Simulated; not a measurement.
# Gaps and decay in SnS2/ZnCl2 stacks, part 3 of 5

Wanted: band edges and complex bands along the stacking of SnS2/ZnCl2. The crystals are SnS2 1T layers and ZnCl2 1T layers, on a common net of side 3.68 Å (+0.0 % and +2.2 % against typed lattice constants near PBE's). Layer spacings come from each crystal relaxed along the normal on that net, and the joins take the mean spacing. The stacks are then relaxed. The first steps treat the bulk crystals alone.

PBE+D3(BJ) DFT, plane waves, PAW files (the session's first sound run).

So far, gap on path (eV): step 3 (band edges, strain 0, crystal SnS2 1T layers) 1.19; step 5 (the bulk crystal and its band edges, strain 0.0222, crystal ZnCl2 1T layers) 3.86.

### Step 7. Band edges of the superlattice, atomic layers of each crystal 6×6

This step: PBE DFT, plane waves, PAW files.

The band edges of this cell are searched, off the mesh as well. The next step's energy window follows from its gap.

Input file input.yaml:

```yaml
crystal:
  lattice:
    - [3.68, 0.0, 0.0]
    - [-1.84, 3.1869734859, 0.0]
    - [0.0, 0.0, 22.9878086378]
  atoms:
    - { symbol: S, position: [0.3333333333, 0.6666666667, 0.0007285079] }
    - { symbol: Sn, position: [0.0, 0.0, 0.0647826345] }
    - { symbol: S, position: [0.6666666667, 0.3333333333, 0.1288679184] }
    - { symbol: S, position: [0.3333333333, 0.6666666667, 0.2513717094] }
    - { symbol: Sn, position: [0.0, 0.0, 0.3154569932] }
    - { symbol: S, position: [0.6666666667, 0.3333333333, 0.3795111198] }
    - { symbol: Cl, position: [0.3333333333, 0.6666666667, 0.5096979083] }
    - { symbol: Zn, position: [0.0, 0.0, 0.567074419] }
    - { symbol: Cl, position: [0.6666666667, 0.3333333333, 0.6245082892] }
    - { symbol: Cl, position: [0.3333333333, 0.6666666667, 0.7557313386] }
    - { symbol: Zn, position: [0.0, 0.0, 0.8131652088] }
    - { symbol: Cl, position: [0.6666666667, 0.3333333333, 0.8705417194] }
kpoints:
  mp_grid: { grid: [8, 8, 2] }
  band_path: { path: [VBM, CBM], npoints: 24 }
scf:
  occupations: { method: fixed }
  max_iter: 120
hamiltonian:
  xc: pbe
output:
  eigenvalues: true
  write_potential: true
  write_density: true
  volumetric_format: npy
  elf: true
```

Command:

```console
$ dft run input.yaml --threads 4 --pin off --max-ram 8192MiB --backend cpu --events-out ev --progress --plain --runs-dir out
```

Numbers of over 12 decimals in the logs are rounded to 6 here.

The program printed:

```text
[...]
Crystal: 12 atoms, lattice volume = 269.602 Å³
Basis set: ecut = 420 eV, 5297 PW (Γ)
Bands: 64, of which v1, the nominal top of the filled ones, is band 52 counted from 1 (51 counted from 0)
Symmetry: 12 space group operations
[...]
k-points: 20 of 128
[...]
SCF iter   1: F=—  HF=-26621.302235 eV  |F-HF|=—  |Δ(HF+E_count)|=         —  Δρ=1.25e-3  dr2=1.75e-2  ethr=1.77e-3  ⟨swp⟩=4.7  Hψ=4508  notcnv=0  defer=200
[...]
SCF iter   8: F=-26621.299281 eV  HF=-26621.299281 eV  |F-HF|=2.00e-8  |Δ(HF+E_count)|=   1.70e-7  Δρ=3.43e-6  dr2=7.00e-8  ethr=9.62e-11  ⟨swp⟩=10.9  Hψ=6481  notcnv=0
SCF 1 converged in 8 iterations: F = -26621.299281 eV  dr2 = 7.00e-8
[...]
SCF converged after 8 iterations
Free energy (F): -26621.299281 eV
[...]
Internal energy: -26621.299281 eV  (E = F + TS)
E sigma→0 (E₀):  -26621.299281 eV
Fermi energy:    5.138729 eV
[...]
--- Band table (eV; the first three rows and the last of 20) ---
  k-point 0: bands = [... 48 lower, 4.8842, 4.9561, 4.9709, 4.9709, 7.2372, 7.8967, 8.1554, 8.6245, ... 8 higher]
  k-point 1: bands = [... 48 lower, 4.8843, 4.9149, 4.9709, 4.9709, 7.2823, 7.7854, 8.2558, 8.5936, ... 8 higher]
  k-point 2: bands = [... 48 lower, 4.4511, 4.9669, 5.0438, 5.0833, 7.8749, 8.0586, 8.5307, 8.8021, ... 8 higher]
  k-point 19: bands = [... 48 lower, 4.0783, 4.3127, 4.6736, 4.8368, 7.4346, 7.8836, 9.0827, 9.2455, ... 8 higher]
```

It took 26 s on 4 threads of Intel Xeon 6975P-C (Granite Rapids), shared host; peak memory 0.97 GiB; 100 s of CPU time.

Numbers from this step:

```
free energy         : -26621.2993 eV
gap on the k-mesh   : 1.528 eV
gap on path         : 1.528 eV, by band count; negative where bands overlap
edge places on path : 0, 0.6648 1/A along the path
```

Electronic bands along the path, in eV, zero at the Fermi level (highest filled level under fixed occupations); v1 is the highest filled band, c1 the lowest empty one:

| point | v4 | v3 | v2 | v1 | c1 | c2 | c3 | c4 |
| --- | --- | --- | --- | --- | --- | --- | --- | --- |
| VBM | -0.71 | -0.53 | -0.42 | 0.00 | 2.84 | 2.92 | 3.83 | 3.87 |
| CBM | -0.72 | -0.52 | -0.47 | -0.25 | 1.53 | 1.67 | 3.32 | 3.39 |

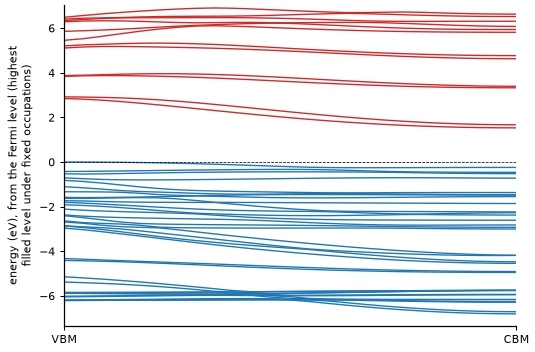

Electronic bands along the path; lines of filled and empty bands in two colours.

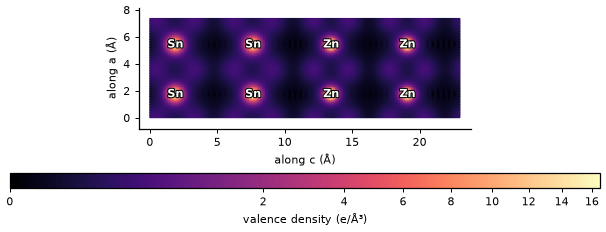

Valence density in the ca plane at fractional y = 0.000, with atoms of Sn and Zn within 0.2 Å of it. It is the smooth field of the valence electrons, not physical close to the nuclei. The map starts off the cell's origin, so that atoms lie inside it. The colour scale is stretched toward low values.

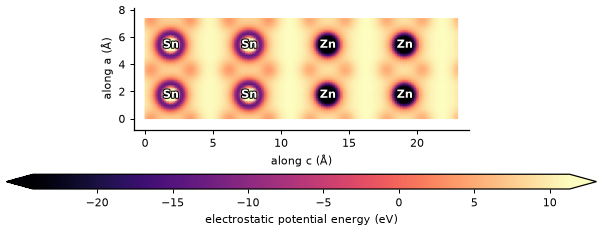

Electrostatic potential energy in the ca plane at fractional y = 0.000, with atoms of Sn and Zn within 0.2 Å of it. With pseudopotentials it is smooth inside the atoms' cores, unlike the true potential. The map starts off the cell's origin, so that atoms lie inside it.

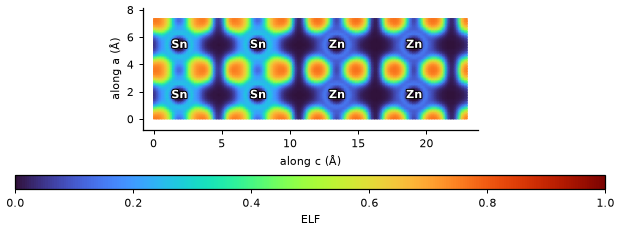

ELF in the ca plane at fractional y = 0.000, with atoms of Sn and Zn within 0.2 Å of it. It is the smooth field of the valence electrons, not physical close to the nuclei. The map starts off the cell's origin, so that atoms lie inside it.

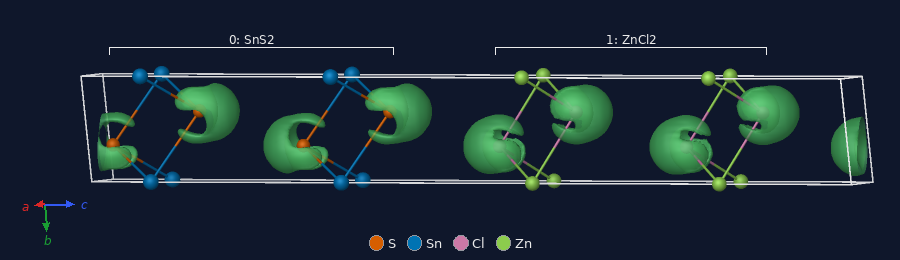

Surface of ELF = 0.85.

The searched edges give 1.53 eV, as on the mesh.

### Step 8. Minibands and complex bands along the stacking, atomic layers of each crystal 6×6, gap between the searched band edges 1.52834 eV

This step: PBE DFT, plane waves, PAW files; complex bands by layer matching along the plane's normal.

The whole cell is now the period, so open channels are minibands and Im kz is the decay through the stack.

Changes to input.yaml since step 7:

```diff
@@ -20,3 +20,2 @@
   mp_grid: { grid: [8, 8, 2] }
-  band_path: { path: [VBM, CBM], npoints: 24 }
 scf:
@@ -28,5 +27,6 @@
   eigenvalues: true
-  write_potential: true
-  write_density: true
-  volumetric_format: npy
-  elf: true
+  transmission:
+    leads: [[0, 0]]
+    kpoints: [[0.0, 0.0], [-0.5, 0.0]]
+    e_range: [-1.5, 3.03]
+    de: 0.06
```

The program printed:

```text
[...]
Crystal: 12 atoms, lattice volume = 269.602 Å³
Basis set: ecut = 420 eV, 5297 PW (Γ)
Bands: 64, of which v1, the nominal top of the filled ones, is band 52 counted from 1 (51 counted from 0)
Symmetry: 12 space group operations
[...]
k-points: 20 of 128
[...]
SCF iter   1: F=—  HF=-26621.302235 eV  |F-HF|=—  |Δ(HF+E_count)|=         —  Δρ=1.25e-3  dr2=1.75e-2  ethr=1.77e-3  ⟨swp⟩=4.7  Hψ=4508  notcnv=0  defer=200
[...]
SCF iter   8: F=-26621.299281 eV  HF=-26621.299281 eV  |F-HF|=2.00e-8  |Δ(HF+E_count)|=   1.70e-7  Δρ=3.43e-6  dr2=7.00e-8  ethr=9.62e-11  ⟨swp⟩=10.9  Hψ=6481  notcnv=0
SCF 1 converged in 8 iterations: F = -26621.299281 eV  dr2 = 7.00e-8
[...]
transmission: 29 of 58 steps passed
transmission: 58 of 58 steps passed
SCF converged after 8 iterations
Free energy (F): -26621.299281 eV
[...]
Internal energy: -26621.299281 eV  (E = F + TS)
E sigma→0 (E₀):  -26621.299281 eV
Fermi energy:    5.138729 eV
[...]
--- Band table (eV; the first three rows and the last of 20) ---
  k-point 0: bands = [... 48 lower, 4.8842, 4.9561, 4.9709, 4.9709, 7.2372, 7.8967, 8.1554, 8.6245, ... 8 higher]
  k-point 1: bands = [... 48 lower, 4.8843, 4.9149, 4.9709, 4.9709, 7.2823, 7.7854, 8.2558, 8.5936, ... 8 higher]
  k-point 2: bands = [... 48 lower, 4.4511, 4.9669, 5.0438, 5.0833, 7.8749, 8.0586, 8.5307, 8.8021, ... 8 higher]
  k-point 19: bands = [... 48 lower, 4.0783, 4.3127, 4.6736, 4.8368, 7.4346, 7.8836, 9.0827, 9.2455, ... 8 higher]
--- Transmission ---
  basis      : 109 plane waves across, 29 finite elements along
  points     : 2, as listed
  energies   : 76 from -1.500000 to 3.000000 eV about the Fermi level, 0.060000 eV apart; the leads are filled to 0.764170 eV, and channels, transmission and decay are at 0.780000 eV
  crystal 0  : Cl4Zn2S4Sn2, at the sites [0, 0], period 22.9878 Å: whole cells are its period
    offset         : up to 0.0000 Å between an atom of the period and one for which it stands
    channels       : 0.000000e0 a spin
    conductance    : none, the energies end too early or step too widely for 300 K: set another output.transmission.e_range or a lower de, or, where they end at an eighth of basis.ecutwfc, a higher one
    slowest decay  : 0.2209 /Å at (0.0000, 0.0000)
```

Elapsed: 16 s, on 4 threads; peak memory 0.89 GiB; 44 s of CPU time.

This step gave:

- decay constant at the filling level, zone centre: 0.2209 Å⁻¹
- decay constant at the filling level, slowest listed point: 0.2209 Å⁻¹

Lower lead, k parallel (0, 0); values up to 0.784 1/Å, a degenerate pair printed once or twice; energies at which all values exceed this have no row. The Im kz of the slowest decaying states by energy, zero at the highest filled level on the SCF mesh:

| energy (eV) | decay 1 (Å⁻¹) | decay 2 (Å⁻¹) |
| --- | --- | --- |
| -1.5000 | 0.0466 | 0.633 |
| -1.2600 | 0.0547 | 0.674 |
| -1.0200 | 0.0155 | 0.657 |
| -0.7800 | 0.105 | 0.573 |
| -0.4800 | 0.118 | 0.473 |
| -0.2400 | 0.0488 | 0.393 |
| 0.0000 | 0.142 | 0.597 |
| 0.2400 | 0.184 | 0.689 |
| 0.4800 | 0.207 | 0.741 |
| 0.7200 | 0.219 | 0.775 |
| 1.0200 | 0.223 | - |
| 1.2600 | 0.218 | - |
| 1.5000 | 0.204 | - |
| 1.7400 | 0.177 | - |
| 1.9800 | 0.121 | - |
| 2.2200 | 0.0832 | - |
| 2.5200 | 0.0838 | - |
| 2.7600 | 0.0108 | 0.771 |
| 3.0000 | 0.0297 | 0.723 |

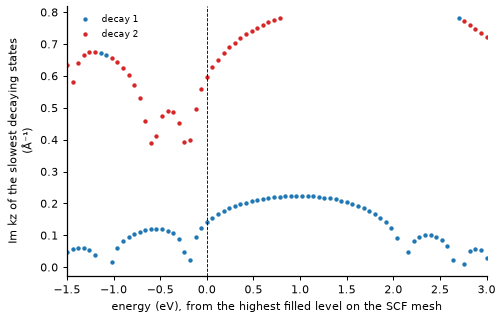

Im kz of the slowest decaying states, plotted against energy.

Lower lead, k parallel (-0.5, 0); values up to 0.784 1/Å, a degenerate pair printed once or twice; energies at which all values exceed this have no row. The Im kz of the slowest decaying states by energy, zero at the highest filled level on the SCF mesh:

| energy (eV) | decay 1 (Å⁻¹) | decay 2 (Å⁻¹) | decay 3 (Å⁻¹) | decay 4 (Å⁻¹) |
| --- | --- | --- | --- | --- |
| -1.500 | 0.164 | 0.188 | - | - |
| -1.020 | 0.230 | 0.337 | - | - |
| -0.480 | 0.198 | 0.219 | 0.240 | - |
| 0.000 | 0.310 | 0.411 | - | - |
| 0.480 | 0.333 | 0.510 | - | - |
| 1.020 | 0.324 | 0.565 | - | - |
| 1.500 | 0.208 | 0.268 | 0.592 | - |
| 1.980 | 0.306 | 0.606 | - | - |
| 2.520 | 0.325 | 0.610 | 0.742 | - |
| 3.000 | 0.286 | 0.321 | 0.606 | 0.664 |

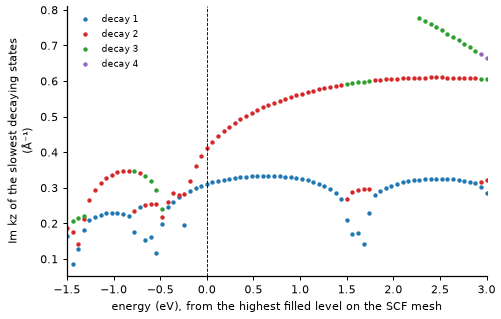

Im kz of the slowest decaying states against energy.

At the listed wavevectors the last open channel is at -0.72 eV and the next at +2.10 eV on the grid, wider than the gap, since narrow bands can fall between grid energies. At +0.78 eV, the grid energy nearest the filling level (the middle of the gap on the SCF mesh), the slowest state at the listed wavevectors decays with κ = 0.221 Å⁻¹, its amplitude falling by e over 4.5 Å.

(Continued in part 4 of 5.)

[Logs are printed without paths, hosts, clocks, repeated set-up lines and the standing remarks that a program may print on its own settings, such as how far it seeks lower states.]

[Hosts, paths, dates, database ids (printed as entryN), source tags and the programs' standing remarks are cut or masked in the printed files.]
